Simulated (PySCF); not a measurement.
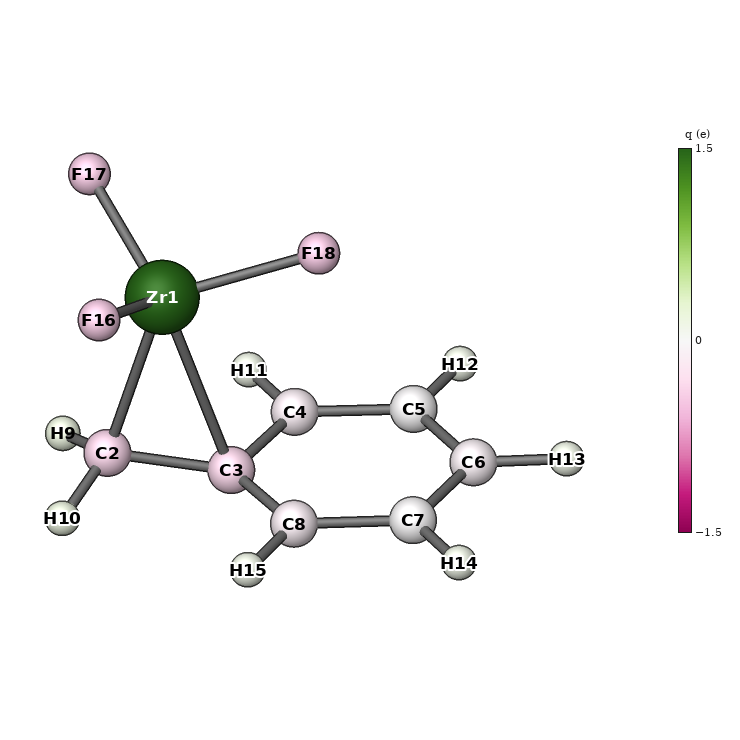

Atoms are coloured by their Mulliken charges. The species is neutral and a spin singlet. The geometry was computed by an optimisation with PBE0-D3(BJ)/def2-SVP. No frequency run is at hand to confirm it as a minimum. Method: PBE0/pcSseg-1 (def2-TZVP on Zr), gas phase, core potentials on Zr (PySCF 2.14.0).

List the Mulliken charges.

| atom | value (e) |
| --- | --- |
| Zr1 | 1.48 |
| C2 | −0.36 |
| C3 | −0.34 |
| C4 | −0.11 |
| C5 | −0.02 |
| C6 | −0.09 |
| C7 | −0.02 |
| C8 | −0.12 |
| H9 | 0.16 |
| H10 | 0.16 |
| H11 | 0.11 |
| H12 | 0.11 |
| H13 | 0.11 |
| H14 | 0.11 |
| H15 | 0.11 |
| F16 | −0.43 |
| F17 | −0.43 |
| F18 | −0.44 |

Mulliken values depend strongly on the basis set and can even reverse the polarity of a bond.

Time and hardware: the PBE0/pcSseg-1 Zr:def2-TZVP NMR shielding run behind this (18 atoms in its input) needed 78 s (wall time) on one thread of Arm Neoverse V2, with a peak memory of 1.3 GiB. The host was shared with other jobs.
